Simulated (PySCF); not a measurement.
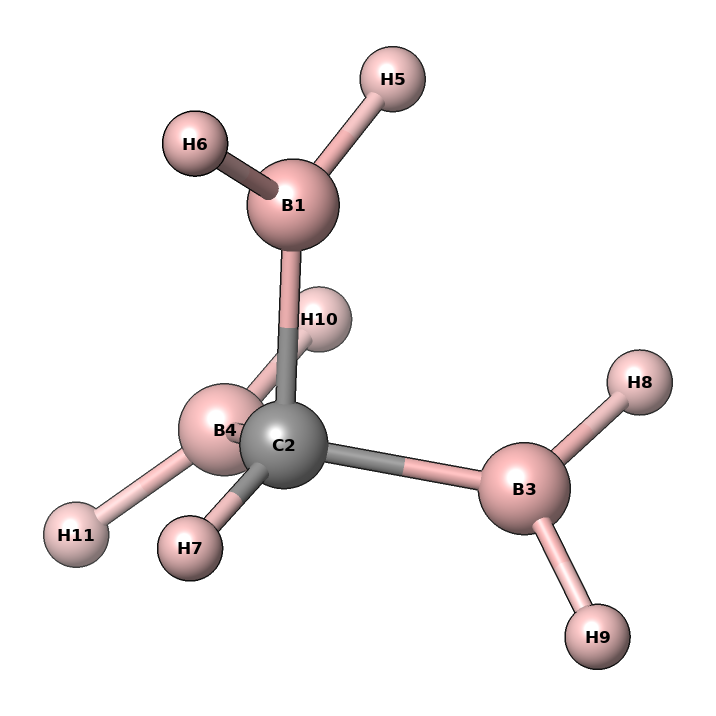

B4 lies behind C2. The molecule seen a little off the C2–B4 bond, C2 in front. Atoms fade into the background with distance from the viewer. The computed structure is the end point of a PBE0-D3(BJ)/def2-SVP optimisation. No frequency run is at hand to confirm it as a minimum.

> What is the torsion angle B1–C2–B4–H10? The sign is positive where the front bond must turn clockwise to cover the back bond.

50°, synclinal (gauche).

Run time: the PBE0-D3(BJ)/def2-SVP geometry optimisation behind this (11 atoms in its input) took 21 s (wall time) on one thread (processor not recorded).
